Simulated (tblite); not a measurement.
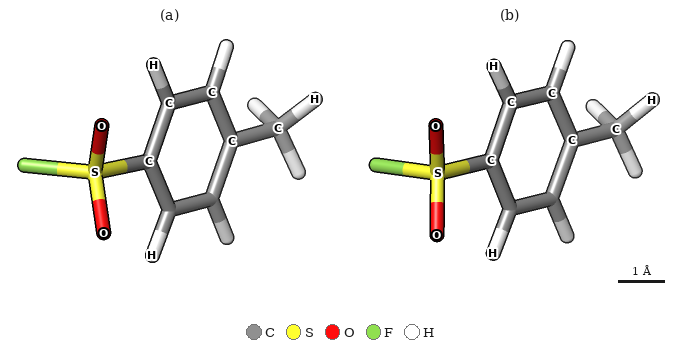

The structure of C$_{7}$H$_{7}$FO$_{2}$S before (left) and after (right) a relaxation, at one scale.

A stick model, seen from a free direction.

The calculation used tblite, GFN2-xTB geometry optimisation, gas phase. 

### What changed between the two?

After 59 geometry steps the energy has fallen by 81.4 kJ/mol. The atom that moves furthest after the best rigid fit is the F atom (0.36 Å). By element the largest moves are F 0.36 Å, O 0.22 Å, H 0.15 Å, S 0.10 Å, C 0.10 Å. Near-neighbour distances that change, for instance: O–S 1.499 → 1.420 Å, C–H 1.122 → 1.086 Å, C–C 1.398 → 1.377 Å, C–H 1.096 → 1.078 Å. Bond angles that change, for instance: O–S–O 106.8° → 120.8°, C–S–F 111.0° → 97.3°, O–S–F 111.2° → 105.4°.

Time and hardware: the GFN2-xTB geometry optimisation behind this (18 atoms in its input) took 0.43 s of wall time on one thread of Arm Neoverse V2, with a peak memory of 0.18 GiB. The host was shared, so the time is rough.
